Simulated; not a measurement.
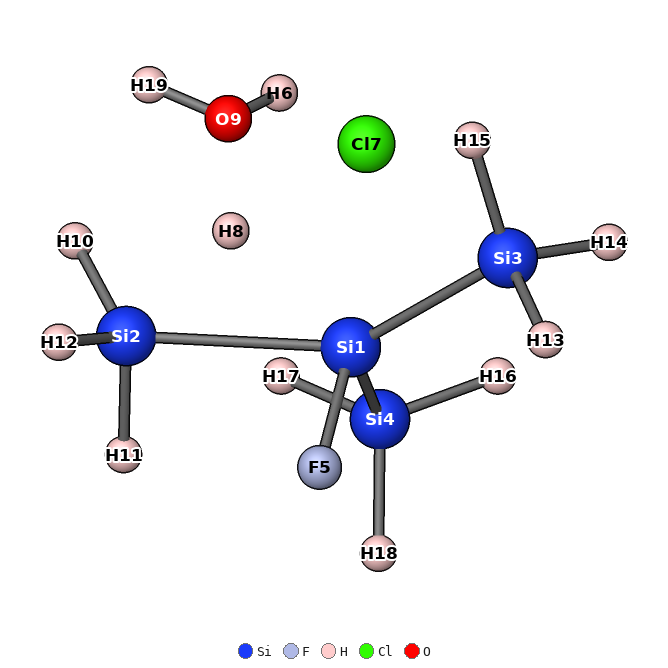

Sticks follow a distance rule. Harmonic vibrations computed with RKS PBE0-D4/def2-TZVP at a stationary point of the same level.

> Minimum or transition state?

A first-order saddle point: one imaginary frequency, 1126i cm⁻¹.

> How many vibrational modes are there, and where do they lie?

51 modes: 1126i, 47, 65, 97, 108, 124, 145, 157, 170, 174, 190, 220, 227, 271, 276, 341, 398, 429, 480, 507, 524, 534, 549, 565, 578, 645, 741, 774, 856, 861, 905, 921, 925, 929, 935, 942, 946, 1190, 1435, 1589, 2204, 2210, 2226, 2229, 2241, 2245, 2249, 2253, 2261, 2931, 3829 cm⁻¹.

Cost: the PBE0-D4/def2-TZVP vibrational analysis behind this (19 atoms in its input) took 3.2 min on one NVIDIA H100 GPU, with 4 threads of AMD EPYC 7R13. The host and GPU were shared, and the program was a development build.
